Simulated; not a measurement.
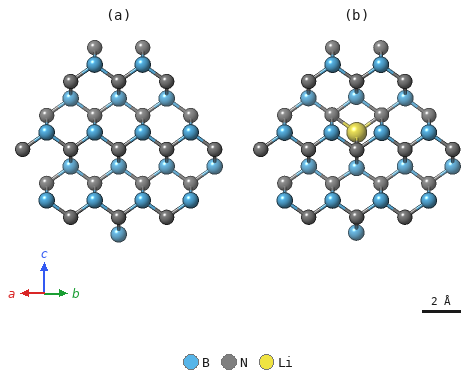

Left: perfect BN. Right: the same region with one point defect, after relaxing the atoms in a supercell of 64 sites. A ball-and-stick model of the atoms within 5.4 Å of one point, in a slice 4.2 Å thick across the line of sight, seen along [110].

All numbers below come from DFT, PBEsol, PAW, plane waves. (plane-wave cutoff 420 eV; k-point mesh 1 × 1 × 1; mesh shifted by (0.25, 0.25, 0.25); collinear spin) Fermi-Dirac smearing of 0.01 eV. The axes drawn are those of the host's conventional cell.

**What kind of defect was made?**

An extra lithium atom is put between the host's atoms (an interstitial).

The charge state of the cell is 0.

**What does the relaxation do around it?**

The Li atom starts with 4 N at 1.56 Å, 6 B at 1.80 to 1.81 Å around its place and ends with 4 N at 1.62 Å, 6 B at 1.88 to 1.90 Å. Of the host's atoms, a boron atom moves furthest from its site, by 0.10 Å. The cell's net moment is 1.00 μB.

Limits of the set-up: the periodic images lie only 7.2 Å apart, so the values are limited by the cell's size.

Time and hardware: the run behind this (65 atoms in its input, 3 SCF iterations) needed 27 s of wall time on one NVIDIA H100 GPU, with 2 threads of AMD EPYC 7R13. The machine was shared with other jobs. The program was a development build.
